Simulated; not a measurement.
## Run report: C₃H₁₀BNOSi, molecular dynamics (part 1 of 3)

C₃H₁₀BNOSi, computed with UKS PBE-D4/STO-3G.

It belongs to a series of runs on one base structure; here: dynamics from the start. Figures and captions count atoms from 1; the log counts them from 0 in places.

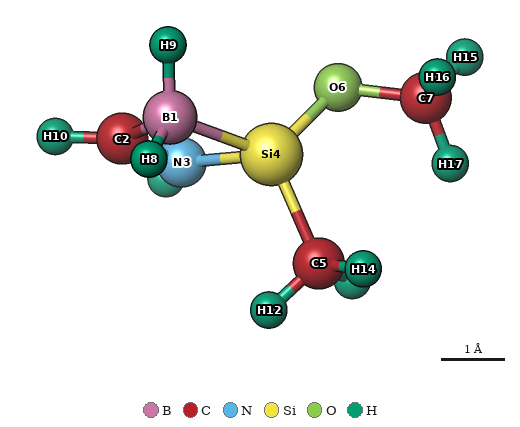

Fig. 1: The input geometry (ball-and-stick view, seen on its broad side; atoms are numbered from 1 in the order of the input).

### Input
```yaml
crystal:
  periodic: [false, false, false]
  atoms:
    - { symbol: B, position_ang: [0.329727, -2.122326, 0.221946] }
    - { symbol: C, position_ang: [-1.253696, -2.155029, -0.005548] }
    - { symbol: "N", position_ang: [-1.653818, -0.871638, -0.103551] }
    - { symbol: Si, position_ang: [0.07886, -0.138868, 0.036738] }
    - { symbol: C, position_ang: [0.349151, 0.839856, -1.565751] }
    - { symbol: O, position_ang: [-0.143156, 0.956622, 1.370674] }
    - { symbol: C, position_ang: [0.847078, 2.045246, 1.343017] }
    - { symbol: H, position_ang: [0.943097, -2.672449, -0.620044] }
    - { symbol: H, position_ang: [0.623104, -2.481967, 1.307165] }
    - { symbol: H, position_ang: [-2.027761, -2.963477, -0.073345] }
    - { symbol: H, position_ang: [-2.680595, -0.614913, -0.235134] }
    - { symbol: H, position_ang: [0.086914, 0.211215, -2.432741] }
    - { symbol: H, position_ang: [-0.261339, 1.757437, -1.609988] }
    - { symbol: H, position_ang: [1.406664, 1.129333, -1.679927] }
    - { symbol: H, position_ang: [0.583627, 2.745137, 2.170108] }
    - { symbol: H, position_ang: [1.899563, 1.697359, 1.527219] }
    - { symbol: H, position_ang: [0.853581, 2.638162, 0.389463] }
magnetization:
  spin_polarized: true
basis:
  gaussian: { orbitals: STO-3G }
hamiltonian:
  xc: pbe
  dispersion: d4
md:
  timestep: 0.5
  n_steps: 157
  ensemble: nvt_nose_hoover
  temperature: 500.0
  initial_velocities: maxwell_boltzmann
  seed: 844081
  temperature_schedule:
    - { n_steps: 39, end_temperature: 500.0 }
    - { n_steps: 117, end_temperature: 1500.0 }
```

Launched with:
```bash
dft run input.yaml --threads 1 --pin off --max-ram 2048MiB --backend cpu --events-out ev --progress --plain --runs-dir out
```

### The program's output
```
Engine: dft, aarch64-unknown-linux-gnu
Functional definition: PBE
  parameter kappa = 0.804
  parameter beta = 0.06672455060314922
  exchange = pbe_x(kappa = kappa, mu = beta*pi^2/3)
  correlation = pbe_c(beta = beta)
726 factors; integrals over basis functions are off by at most 2.0e-5 eV
mean field evaluation 1: about -15163.1825 eV, gradient 2.0e1 eV
mean field evaluation 2: about -15137.8903 eV, gradient 7.0e1 eV
mean field evaluation 4: about -15165.8271 eV, gradient 3.8e0 eV
mean field evaluation 8: about -15165.7232 eV, gradient 3.1e-1 eV
mean field evaluation 16: about -15165.7239 eV, gradient 1.6e-5 eV
mean field -15165.72393789 eV, -557.3300750205 hartree, gradient 1.6e-5 eV, S^2 0.000000; 0 other end points of the search recorded, 0 dependent functions left out
the calculation of the forces begins
reference -15165.72396956 eV, -557.3300761845 hartree; 31, 31 occupied and 18, 18 virtual orbitals, 726 factors
md step     0: t =     0.00 fs  T =   500.0 K (target 500.0 K)  F+E_penalty+E_count = -15166.12937083 eV  E_kin = 0.969450 eV  conserved = -15165.15992084 eV  (28 SCF iters)
these checks for a lower state are left out or cut short: starts, cluster_reference, orbital_swaps, neighbouring_geometries, increment
726 factors; integrals over basis functions are off by at most 2.0e-5 eV
mean field -15165.68956221 eV, -557.3288117375 hartree, gradient 1.1e-5 eV, S^2 0.000000; 0 other end points of the search recorded, 0 dependent functions left out
the calculation of the forces begins
reference -15165.68959387 eV, -557.3288129012 hartree; 31, 31 occupied and 18, 18 virtual orbitals, 726 factors
md step     1: t =     0.50 fs  T =   482.6 K (target 500.0 K)  F+E_penalty+E_count = -15166.09486700 eV  E_kin = 0.935642 eV  conserved = -15165.15922504 eV  (31 SCF iters, 3 dispersion substeps)
[... from here on the SCF iterations and repeated set-up lines of each step are left out, up to the last step ...]
md step     2: t =     1.00 fs  T =   433.8 K (target 500.0 K)  F+E_penalty+E_count = -15165.99837880 eV  E_kin = 0.841125 eV  conserved = -15165.15725578 eV  (31 SCF iters, 3 dispersion substeps)
md step     3: t =     1.50 fs  T =   369.4 K (target 500.0 K)  F+E_penalty+E_count = -15165.87084179 eV  E_kin = 0.716143 eV  conserved = -15165.15470846 eV  (29 SCF iters, 3 dispersion substeps)
md step     4: t =     2.00 fs  T =   309.1 K (target 500.0 K)  F+E_penalty+E_count = -15165.75196206 eV  E_kin = 0.599363 eV  conserved = -15165.15262258 eV  (30 SCF iters, 3 dispersion substeps)
md step     5: t =     2.50 fs  T =   269.4 K (target 500.0 K)  F+E_penalty+E_count = -15165.67413615 eV  E_kin = 0.522294 eV  conserved = -15165.15188839 eV  (31 SCF iters, 3 dispersion substeps)
md step     6: t =     3.00 fs  T =   256.0 K (target 500.0 K)  F+E_penalty+E_count = -15165.64895240 eV  E_kin = 0.496347 eV  conserved = -15165.15268467 eV  (25 SCF iters, 3 dispersion substeps)
md step     7: t =     3.50 fs  T =   263.1 K (target 500.0 K)  F+E_penalty+E_count = -15165.66439414 eV  E_kin = 0.510126 eV  conserved = -15165.15439131 eV  (31 SCF iters, 3 dispersion substeps)
md step     8: t =     4.00 fs  T =   277.5 K (target 500.0 K)  F+E_penalty+E_count = -15165.69398417 eV  E_kin = 0.538087 eV  conserved = -15165.15607868 eV  (31 SCF iters, 3 dispersion substeps)
md step     9: t =     4.50 fs  T =   285.8 K (target 500.0 K)  F+E_penalty+E_count = -15165.71089201 eV  E_kin = 0.554070 eV  conserved = -15165.15707668 eV  (31 SCF iters, 3 dispersion substeps)
md step    10: t =     5.00 fs  T =   279.4 K (target 500.0 K)  F+E_penalty+E_count = -15165.69861744 eV  E_kin = 0.541785 eV  conserved = -15165.15717280 eV  (31 SCF iters, 3 dispersion substeps)
md step    11: t =     5.50 fs  T =   257.3 K (target 500.0 K)  F+E_penalty+E_count = -15165.65491870 eV  E_kin = 0.498886 eV  conserved = -15165.15646478 eV  (30 SCF iters, 3 dispersion substeps)
md step    12: t =     6.00 fs  T =   224.9 K (target 500.0 K)  F+E_penalty+E_count = -15165.59067196 eV  E_kin = 0.436020 eV  conserved = -15165.15517828 eV  (31 SCF iters, 3 dispersion substeps)
md step    13: t =     6.50 fs  T =   192.5 K (target 500.0 K)  F+E_penalty+E_count = -15165.52622332 eV  E_kin = 0.373202 eV  conserved = -15165.15364029 eV  (31 SCF iters, 3 dispersion substeps)
md step    14: t =     7.00 fs  T =   172.3 K (target 500.0 K)  F+E_penalty+E_count = -15165.48579704 eV  E_kin = 0.334154 eV  conserved = -15165.15235426 eV  (24 SCF iters, 3 dispersion substeps)
md step    15: t =     7.50 fs  T =   174.4 K (target 500.0 K)  F+E_penalty+E_count = -15165.48932595 eV  E_kin = 0.338214 eV  conserved = -15165.15192221 eV  (25 SCF iters, 3 dispersion substeps)
md step    16: t =     8.00 fs  T =   201.9 K (target 500.0 K)  F+E_penalty+E_count = -15165.54326326 eV  E_kin = 0.391492 eV  conserved = -15165.15270052 eV  (25 SCF iters, 3 dispersion substeps)
md step    17: t =     8.50 fs  T =   248.6 K (target 500.0 K)  F+E_penalty+E_count = -15165.63543834 eV  E_kin = 0.482047 eV  conserved = -15165.15447581 eV  (25 SCF iters, 3 dispersion substeps)
md step    18: t =     9.00 fs  T =   300.8 K (target 500.0 K)  F+E_penalty+E_count = -15165.73841942 eV  E_kin = 0.583157 eV  conserved = -15165.15654952 eV  (31 SCF iters, 3 dispersion substeps)
md step    19: t =     9.50 fs  T =   342.2 K (target 500.0 K)  F+E_penalty+E_count = -15165.82013761 eV  E_kin = 0.663534 eV  conserved = -15165.15814099 eV  (29 SCF iters, 3 dispersion substeps)
md step    20: t =    10.00 fs  T =   360.6 K (target 500.0 K)  F+E_penalty+E_count = -15165.85600187 eV  E_kin = 0.699116 eV  conserved = -15165.15870665 eV  (31 SCF iters, 3 dispersion substeps)
md step    21: t =    10.50 fs  T =   351.5 K (target 500.0 K)  F+E_penalty+E_count = -15165.83753499 eV  E_kin = 0.681598 eV  conserved = -15165.15805642 eV  (31 SCF iters, 3 dispersion substeps)
md step    22: t =    11.00 fs  T =   320.5 K (target 500.0 K)  F+E_penalty+E_count = -15165.77534008 eV  E_kin = 0.621342 eV  conserved = -15165.15640812 eV  (30 SCF iters, 3 dispersion substeps)
md step    23: t =    11.50 fs  T =   280.4 K (target 500.0 K)  F+E_penalty+E_count = -15165.69544985 eV  E_kin = 0.543728 eV  conserved = -15165.15440277 eV  (31 SCF iters, 3 dispersion substeps)
md step    24: t =    12.00 fs  T =   247.2 K (target 500.0 K)  F+E_penalty+E_count = -15165.62917941 eV  E_kin = 0.479205 eV  conserved = -15165.15290440 eV  (25 SCF iters, 3 dispersion substeps)
md step    25: t =    12.50 fs  T =   232.3 K (target 500.0 K)  F+E_penalty+E_count = -15165.59982884 eV  E_kin = 0.450440 eV  conserved = -15165.15255645 eV  (25 SCF iters, 3 dispersion substeps)
md step    26: t =    13.00 fs  T =   238.7 K (target 500.0 K)  F+E_penalty+E_count = -15165.61288952 eV  E_kin = 0.462898 eV  conserved = -15165.15340574 eV  (25 SCF iters, 3 dispersion substeps)
md step    27: t =    13.50 fs  T =   259.9 K (target 500.0 K)  F+E_penalty+E_count = -15165.65523068 eV  E_kin = 0.503986 eV  conserved = -15165.15493201 eV  (31 SCF iters, 3 dispersion substeps)
md step    28: t =    14.00 fs  T =   283.9 K (target 500.0 K)  F+E_penalty+E_count = -15165.70290431 eV  E_kin = 0.550481 eV  conserved = -15165.15642175 eV  (31 SCF iters, 3 dispersion substeps)
md step    29: t =    14.50 fs  T =   298.7 K (target 500.0 K)  F+E_penalty+E_count = -15165.73215804 eV  E_kin = 0.579164 eV  conserved = -15165.15733846 eV  (31 SCF iters, 3 dispersion substeps)
md step    30: t =    15.00 fs  T =   296.7 K (target 500.0 K)  F+E_penalty+E_count = -15165.72808206 eV  E_kin = 0.575343 eV  conserved = -15165.15744857 eV  (31 SCF iters, 3 dispersion substeps)
md step    31: t =    15.50 fs  T =   277.0 K (target 500.0 K)  F+E_penalty+E_count = -15165.68868238 eV  E_kin = 0.537007 eV  conserved = -15165.15674917 eV  (31 SCF iters, 3 dispersion substeps)
md step    32: t =    16.00 fs  T =   245.1 K (target 500.0 K)  F+E_penalty+E_count = -15165.62511510 eV  E_kin = 0.475137 eV  conserved = -15165.15539395 eV  (30 SCF iters, 3 dispersion substeps)
md step    33: t =    16.50 fs  T =   212.0 K (target 500.0 K)  F+E_penalty+E_count = -15165.55902844 eV  E_kin = 0.411013 eV  conserved = -15165.15374242 eV  (25 SCF iters, 3 dispersion substeps)
md step    34: t =    17.00 fs  T =   190.8 K (target 500.0 K)  F+E_penalty+E_count = -15165.51642442 eV  E_kin = 0.370005 eV  conserved = -15165.15243188 eV  (25 SCF iters, 3 dispersion substeps)
md step    35: t =    17.50 fs  T =   191.7 K (target 500.0 K)  F+E_penalty+E_count = -15165.51753743 eV  E_kin = 0.371657 eV  conserved = -15165.15217580 eV  (25 SCF iters, 3 dispersion substeps)
md step    36: t =    18.00 fs  T =   216.3 K (target 500.0 K)  F+E_penalty+E_count = -15165.56612974 eV  E_kin = 0.419479 eV  conserved = -15165.15326118 eV  (25 SCF iters, 3 dispersion substeps)
md step    37: t =    18.50 fs  T =   256.4 K (target 500.0 K)  F+E_penalty+E_count = -15165.64543577 eV  E_kin = 0.497182 eV  conserved = -15165.15524122 eV  (31 SCF iters, 3 dispersion substeps)
md step    38: t =    19.00 fs  T =   296.7 K (target 500.0 K)  F+E_penalty+E_count = -15165.72497582 eV  E_kin = 0.575202 eV  conserved = -15165.15721615 eV  (30 SCF iters, 3 dispersion substeps)
md step    39: t =    19.50 fs  T =   321.7 K (target 500.0 K)  F+E_penalty+E_count = -15165.77420633 eV  E_kin = 0.623780 eV  conserved = -15165.15839095 eV  (31 SCF iters, 3 dispersion substeps)
md step    40: t =    20.00 fs  T =   322.4 K (target 504.3 K)  F+E_penalty+E_count = -15165.77492821 eV  E_kin = 0.625063 eV  conserved = -15165.15838464 eV  (30 SCF iters, 3 dispersion substeps)
md step    41: t =    20.50 fs  T =   298.8 K (target 512.8 K)  F+E_penalty+E_count = -15165.72749068 eV  E_kin = 0.579305 eV  conserved = -15165.15725200 eV  (31 SCF iters, 3 dispersion substeps)
md step    42: t =    21.00 fs  T =   260.0 K (target 521.4 K)  F+E_penalty+E_count = -15165.64996112 eV  E_kin = 0.504088 eV  conserved = -15165.15544283 eV  (30 SCF iters, 3 dispersion substeps)
md step    43: t =    21.50 fs  T =   220.3 K (target 529.9 K)  F+E_penalty+E_count = -15165.57090421 eV  E_kin = 0.427216 eV  conserved = -15165.15370241 eV  (31 SCF iters, 3 dispersion substeps)
md step    44: t =    22.00 fs  T =   193.6 K (target 538.5 K)  F+E_penalty+E_count = -15165.51772051 eV  E_kin = 0.375374 eV  conserved = -15165.15275708 eV  (25 SCF iters, 3 dispersion substeps)
md step    45: t =    22.50 fs  T =   187.4 K (target 547.0 K)  F+E_penalty+E_count = -15165.50543151 eV  E_kin = 0.363303 eV  conserved = -15165.15291484 eV  (25 SCF iters, 3 dispersion substeps)
md step    46: t =    23.00 fs  T =   200.7 K (target 555.6 K)  F+E_penalty+E_count = -15165.53180765 eV  E_kin = 0.389051 eV  conserved = -15165.15393918 eV  (25 SCF iters, 3 dispersion substeps)
md step    47: t =    23.50 fs  T =   225.4 K (target 564.1 K)  F+E_penalty+E_count = -15165.58072542 eV  E_kin = 0.437055 eV  conserved = -15165.15530223 eV  (31 SCF iters, 3 dispersion substeps)
md step    48: t =    24.00 fs  T =   250.6 K (target 572.6 K)  F+E_penalty+E_count = -15165.63025261 eV  E_kin = 0.485902 eV  conserved = -15165.15649866 eV  (31 SCF iters, 3 dispersion substeps)
md step    49: t =    24.50 fs  T =   266.3 K (target 581.2 K)  F+E_penalty+E_count = -15165.66078013 eV  E_kin = 0.516318 eV  conserved = -15165.15718445 eV  (31 SCF iters, 3 dispersion substeps)
md step    50: t =    25.00 fs  T =   266.6 K (target 589.7 K)  F+E_penalty+E_count = -15165.66082602 eV  E_kin = 0.516981 eV  conserved = -15165.15717503 eV  (31 SCF iters, 3 dispersion substeps)
md step    51: t =    25.50 fs  T =   251.5 K (target 598.3 K)  F+E_penalty+E_count = -15165.63020598 eV  E_kin = 0.487712 eV  conserved = -15165.15642856 eV  (31 SCF iters, 3 dispersion substeps)
md step    52: t =    26.00 fs  T =   227.0 K (target 606.8 K)  F+E_penalty+E_count = -15165.58068321 eV  E_kin = 0.440114 eV  conserved = -15165.15507697 eV  (31 SCF iters, 3 dispersion substeps)
md step    53: t =    26.50 fs  T =   203.8 K (target 615.4 K)  F+E_penalty+E_count = -15165.53357345 eV  E_kin = 0.395093 eV  conserved = -15165.15351748 eV  (31 SCF iters, 3 dispersion substeps)
md step    54: t =    27.00 fs  T =   194.1 K (target 623.9 K)  F+E_penalty+E_count = -15165.51315229 eV  E_kin = 0.376270 eV  conserved = -15165.15242126 eV  (25 SCF iters, 3 dispersion substeps)
md step    55: t =    27.50 fs  T =   206.2 K (target 632.5 K)  F+E_penalty+E_count = -15165.53619102 eV  E_kin = 0.399803 eV  conserved = -15165.15244669 eV  (25 SCF iters, 3 dispersion substeps)
md step    56: t =    28.00 fs  T =   239.8 K (target 641.0 K)  F+E_penalty+E_count = -15165.60213770 eV  E_kin = 0.465042 eV  conserved = -15165.15374820 eV  (25 SCF iters, 3 dispersion substeps)
md step    57: t =    28.50 fs  T =   285.0 K (target 649.6 K)  F+E_penalty+E_count = -15165.69099442 eV  E_kin = 0.552592 eV  conserved = -15165.15577081 eV  (31 SCF iters, 3 dispersion substeps)
md step    58: t =    29.00 fs  T =   326.1 K (target 658.1 K)  F+E_penalty+E_count = -15165.77170514 eV  E_kin = 0.632329 eV  conserved = -15165.15759618 eV  (31 SCF iters, 3 dispersion substeps)
md step    59: t =    29.50 fs  T =   349.1 K (target 666.7 K)  F+E_penalty+E_count = -15165.81611554 eV  E_kin = 0.676817 eV  conserved = -15165.15847569 eV  (31 SCF iters, 3 dispersion substeps)
md step    60: t =    30.00 fs  T =   347.0 K (target 675.2 K)  F+E_penalty+E_count = -15165.81064347 eV  E_kin = 0.672703 eV  conserved = -15165.15812275 eV  (31 SCF iters, 3 dispersion substeps)
md step    61: t =    30.50 fs  T =   322.5 K (target 683.8 K)  F+E_penalty+E_count = -15165.76088571 eV  E_kin = 0.625294 eV  conserved = -15165.15675710 eV  (29 SCF iters, 3 dispersion substeps)
md step    62: t =    31.00 fs  T =   286.4 K (target 692.3 K)  F+E_penalty+E_count = -15165.68820070 eV  E_kin = 0.555261 eV  conserved = -15165.15501645 eV  (31 SCF iters, 3 dispersion substeps)
md step    63: t =    31.50 fs  T =   252.2 K (target 700.9 K)  F+E_penalty+E_count = -15165.61975834 eV  E_kin = 0.488961 eV  conserved = -15165.15369618 eV  (30 SCF iters, 3 dispersion substeps)
md step    64: t =    32.00 fs  T =   230.4 K (target 709.4 K)  F+E_penalty+E_count = -15165.57633061 eV  E_kin = 0.446675 eV  conserved = -15165.15330596 eV  (25 SCF iters, 3 dispersion substeps)
md step    65: t =    32.50 fs  T =   224.4 K (target 717.9 K)  F+E_penalty+E_count = -15165.56443318 eV  E_kin = 0.435034 eV  conserved = -15165.15377449 eV  (31 SCF iters, 3 dispersion substeps)
md step    66: t =    33.00 fs  T =   230.8 K (target 726.5 K)  F+E_penalty+E_count = -15165.57702915 eV  E_kin = 0.447506 eV  conserved = -15165.15464050 eV  (31 SCF iters, 3 dispersion substeps)
md step    67: t =    33.50 fs  T =   242.7 K (target 735.0 K)  F+E_penalty+E_count = -15165.60020543 eV  E_kin = 0.470618 eV  conserved = -15165.15549267 eV  (31 SCF iters, 3 dispersion substeps)
md step    68: t =    34.00 fs  T =   252.8 K (target 743.6 K)  F+E_penalty+E_count = -15165.61963297 eV  E_kin = 0.490227 eV  conserved = -15165.15615238 eV  (31 SCF iters, 3 dispersion substeps)
md step    69: t =    34.50 fs  T =   255.3 K (target 752.1 K)  F+E_penalty+E_count = -15165.62393125 eV  E_kin = 0.495028 eV  conserved = -15165.15653026 eV  (30 SCF iters, 3 dispersion substeps)
md step    70: t =    35.00 fs  T =   246.8 K (target 760.7 K)  F+E_penalty+E_count = -15165.60657912 eV  E_kin = 0.478614 eV  conserved = -15165.15647885 eV  (31 SCF iters, 3 dispersion substeps)
```

The PBE-D4/STO-3G dynamics run behind this (17 atoms in its input) took 17 min (wall time) on one thread of Arm Neoverse V2, with a peak memory of 0.14 GiB. The host was shared, and the program was a development build.
